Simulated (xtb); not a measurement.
Run report: CH3NOSSi (charge +1), molecular dynamics (part 1 of 2)

CH3NOSSi, charge +1, multiplicity 2, computed with GFN1-xTB, GBSA solvent cs2 (xtb 6.7.1).

The geometry was optimised with GFN2-xTB.

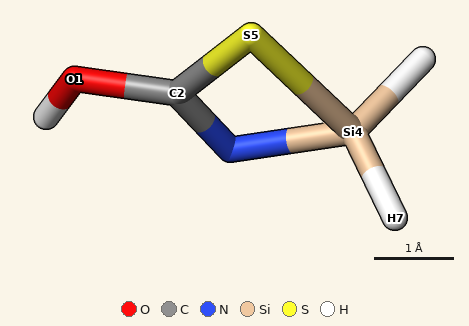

**Figure 1.** The input geometry (stick view, seen at a tilt; atoms are numbered from 1 in the order of the input).

## Results in brief

- outcome: finished
- trajectory: 25 frames kept, 288 fs
- electrons treated: 27
- potential energy (first step): −16.753103 hartree
- dispersion energy (first step): −0.003026 hartree
- solvation energy (first step): −0.059912 hartree
- basis functions (first step): 38
- hardware: 1 thread of Intel Xeon (Sapphire Rapids), 192 GiB of memory available, shared host
- wall time: 0.68 s
- peak memory: 0.068 GiB

## Remarks

Settings chosen away from the usual ones: method = gfn1-xtb; task = md; x = {"md_temperature": 400, "md_time": 0.3, "time_step": 4, "md_dump": 12, "hydrogen_mass": 4, "shake": 1, "broyden_damping": 1.0, "etemp": 3000}; geo = {"prev": 1}; partner = cation; sm = GBSA; solvent = cs2. These settings are looser than, or depart from, a standard set-up, so the numbers are not reference values for this system. So short a trajectory is not equilibrated.

## The input (in.coord)
```
$coord angs
     0.3883180     2.0300960     0.6944930  O
     0.1639280     0.8440950     0.1804730  C
     0.0120480    -0.2412920     0.8729780  N
    -0.2315480    -1.3330980    -0.4441700  Si
     0.0422970     0.6221000    -1.5309610  S
     0.4223530     1.9643670     1.6614830  H
     0.8855000    -2.1779870    -0.8045830  H
    -1.5907950    -1.7653810    -0.6853120  H
$end
```

## File xcontrol
```
$md
   temp=400
   time=0.3
   step=4
   dump=12
   hmass=4
   shake=1
$scc
   broydamp=1.0
$end
```

Launched with:
```bash
xtb in.coord --etemp 3000 --input xcontrol --md --gbsa cs2 --chrg 1 --uhf 1 --gfn 1 > xtb.out 2> xtb.err
```

## The program's output
```
* xtb version 6.7.1
   ID    Z sym.   atoms
    1    8 O      1
    2    6 C      2
    3    7 N      3
    4   14 Si     4
    5   16 S      5
    6    1 H      6-8

           -------------------------------------------------
          |                Calculation Setup                |
           -------------------------------------------------

          program call               : xtb in.coord --etemp 3000 --input xcontrol --md --gbsa cs2 --chrg 1 --uhf 1 --gfn 1
          coordinate file            : in.coord
          omp threads                :                     1

           -------------------------------------------------
          |                 G F N 1 - x T B                 |
           -------------------------------------------------

      * Hamiltonian:
        H0-scaling (s, p, d)           1.850000    2.250000    2.000000
        zeta-weighting                 0.000000
      * Dispersion:
        s8                             2.400000
        a1                             0.630000
        a2                             5.000000
        s9                             0.000000
      * Repulsion:
        kExp                           1.500000
        rExp                           1.000000
      * Coulomb:
        alpha                          2.000000
        third order                    atomic
        anisotropic                    false
      * Halogen bond correction:
        rad-scale                      1.300000
        damping                        0.440000

      * Solvation model:               GBSA
        Solvent                        cs2
        Parameter file                 internal GFN1-xTB/GBSA
        Dielectric constant                2.6000E+00
        Reference state                gsolv [1 M gas/solution]
        Free energy shift                  5.3854E-03 Eh       3.3794E+00 kcal/mol
        Temperature                        4.0000E+02 K
        Density                            1.2660E+00 kg/L
        Solvent mass                       7.6130E+01 g/mol
        Interaction kernel             Still
        Born radius scaling (c1)           1.1827E+00
        Born radii integrator          GBOBC
        Born offset                        1.5171E-02 a0       2.8668E-02 AA
        H-bond correction              false
        Ion screening                  false
        Surface tension                    1.0000E-05 Eh       1.5569E+01 dyn/cm
        Grid points                               230 per atom

          ...................................................
          :                      SETUP                      :
          :.................................................:
          :  # basis functions                  38          :
          :  # atomic orbitals                  36          :
          :  # shells                           18          :
          :  # electrons                        27          :
          :  # halogen bonds                     0          :
          :  max. iterations                   250          :
          :  Hamiltonian                  GFN1-xTB          :
          :  restarted?                      false          :
          :  GBSA solvation                   true          :
          :  PC potential                    false          :
          :  electronic temp.         3000.0000000     K    :
          :  accuracy                    1.0000000          :
          :  -> integral cutoff          0.2500000E+02      :
          :  -> integral neglect         0.1000000E-07      :
          :  -> SCF convergence          0.1000000E-05 Eh   :
          :  -> wf. convergence          0.2000000E-04 e    :
          :  Broyden damping             1.0000000          :
          :  net charge                          1          :
          :  unpaired electrons                  1          :
          ...................................................

 iter      E             dE          RMSdq      gap      omega  full diag
   1    -16.6959324 -0.166959E+02  0.767E+00    4.47       0.0  T
   2    -13.8301435  0.286579E+01  0.145E+01    1.88       1.0  T
   3    -16.6461864 -0.281604E+01  0.485E+00    4.01       1.0  T
   4    -16.8125429 -0.166356E+00  0.225E+00    4.34       1.0  T
   5    -16.8687850 -0.562421E-01  0.658E-01    3.85       1.0  T
   6    -16.8713499 -0.256489E-02  0.287E-01    4.05       1.0  T
   7    -16.8713859 -0.359682E-04  0.241E-01    4.04       1.0  T
   8    -16.8716208 -0.234894E-03  0.181E-01    4.03       1.0  T
   9    -16.8718861 -0.265324E-03  0.509E-02    4.01       1.0  T
  10    -16.8718919 -0.578607E-05  0.430E-02    4.00       1.0  T
  11    -16.8719071 -0.152345E-04  0.136E-02    4.00       2.6  T
  12    -16.8719089 -0.181798E-05  0.570E-04    4.00      62.0  T
  13    -16.8719089 -0.186996E-08  0.243E-04    4.00     145.7  T
  14    -16.8719089 -0.610836E-09  0.368E-05    4.00     961.8  T
  15    -16.8719089 -0.130740E-10  0.721E-07    4.00   49017.9  T

   *** convergence criteria satisfied after 15 iterations ***

         #    Occupation            Energy/Eh            Energy/eV
      -------------------------------------------------------------
         1        2.0000           -1.0080111             -27.4294
       ...           ...                  ...                  ...
         8        2.0000           -0.6842813             -18.6202
         9        1.9999           -0.6218557             -16.9216
        10        1.9990           -0.6031170             -16.4116
        11        1.9465           -0.5648469             -15.3703
        12        1.8919           -0.5575958             -15.1730
        13        1.7861           -0.5499158             -14.9640
        14        1.3761           -0.5327503             -14.4969 (HOMO)
        15        0.0005           -0.3857492             -10.4968 (LUMO)
        16        0.0000           -0.3302915              -8.9877
        17        0.0000           -0.3120646              -8.4917
        18                         -0.2786084              -7.5813
        19                         -0.2204366              -5.9984
       ...                                ...                  ...
        36                          1.2771128              34.7520
      -------------------------------------------------------------
                  HL-Gap            0.1470011 Eh            4.0001 eV
             Fermi-level           -0.4978328 Eh          -13.5467 eV

 SCC (total)                   0 d,  0 h,  0 min,  0.009 sec
 SCC setup                      ...        0 min,  0.000 sec (  2.306%)
 Dispersion                     ...        0 min,  0.000 sec (  0.337%)
 classical contributions        ...        0 min,  0.000 sec (  0.137%)
 integral evaluation            ...        0 min,  0.002 sec ( 22.411%)
 iterations                     ...        0 min,  0.003 sec ( 35.692%)
 molecular gradient             ...        0 min,  0.003 sec ( 37.550%)
 printout                       ...        0 min,  0.000 sec (  1.469%)

         :::::::::::::::::::::::::::::::::::::::::::::::::::::
         ::                     SUMMARY                     ::
         :::::::::::::::::::::::::::::::::::::::::::::::::::::
         :: total energy             -16.753102886825 Eh    ::
         :: total w/o Gsasa/hb       -16.753817675491 Eh    ::
         :: gradient norm              0.052566213837 Eh/a0 ::
         :: HOMO-LUMO gap              4.000103921353 eV    ::
         ::.................................................::
         :: SCC energy               -16.871908930458 Eh    ::
         :: -> electrostatic           0.147279240599 Eh    ::
         :: -> Gsolv                  -0.059911797827 Eh    ::
         ::    -> Gelec               -0.060626586492 Eh    ::
         ::    -> Gsasa               -0.004670653927 Eh    ::
         ::    -> Ghb                  0.000000000000 Eh    ::
         ::    -> Gshift               0.005385442593 Eh    ::
         :: repulsion energy           0.121832215950 Eh    ::
         :: dispersion energy         -0.003026172317 Eh    ::
         :: halogen bond corr.         0.000000000000 Eh    ::
         :: add. restraining           0.000000000000 Eh    ::
         :: total charge               1.000000000271 e     ::
         :::::::::::::::::::::::::::::::::::::::::::::::::::::

           -------------------------------------------------
          |                Property Printout                |
           -------------------------------------------------

    * Orbital Energies and Occupations

         #    Occupation            Energy/Eh            Energy/eV
      -------------------------------------------------------------
         1        2.0000           -1.0080111             -27.4294
         2        2.0000           -0.9346824             -25.4340
         3        2.0000           -0.8831435             -24.0316
         4        2.0000           -0.7958328             -21.6557
         5        2.0000           -0.7419712             -20.1901
         6        2.0000           -0.7165319             -19.4978
         7        2.0000           -0.7027347             -19.1224
         8        2.0000           -0.6842813             -18.6202
         9        1.9999           -0.6218557             -16.9216
        10        1.9990           -0.6031170             -16.4116
        11        1.9465           -0.5648469             -15.3703
        12        1.8919           -0.5575958             -15.1730
        13        1.7861           -0.5499158             -14.9640
        14        1.3761           -0.5327503             -14.4969 (HOMO)
        15        0.0005           -0.3857492             -10.4968 (LUMO)
        16        0.0000           -0.3302915              -8.9877
        17        0.0000           -0.3120646              -8.4917
        18                         -0.2786084              -7.5813
        19                         -0.2204366              -5.9984
        20                         -0.2135389              -5.8107
        21                         -0.2009446              -5.4680
        22                         -0.1709674              -4.6523
        23                         -0.1705824              -4.6418
        24                         -0.1426911              -3.8828
        25                         -0.1424853              -3.8772
       ...                                ...                  ...
        36                          1.2771128              34.7520
      -------------------------------------------------------------
                  HL-Gap            0.1470011 Eh            4.0001 eV
             Fermi-level           -0.4978328 Eh          -13.5467 eV

  Mulliken/CM5 charges         n(s)   n(p)   n(d)
     1O    -0.44183 -0.63226   1.685  4.757  0.000
     2C     0.53154  0.66226   0.990  2.478  0.000
     3N    -0.27167 -0.41503   1.552  3.720  0.000
     4Si    0.58715  0.41887   1.309  1.348  0.756
     5S     0.01721  0.02881   1.915  4.080 -0.012
     6H     0.43447  0.61114   0.566  0.000  0.000
     7H     0.07157  0.16315   0.928  0.000  0.000
     8H     0.07156  0.16307   0.928  0.000  0.000

Wiberg/Mayer (AO) data.
largest (>0.10) Wiberg bond orders for each atom
```
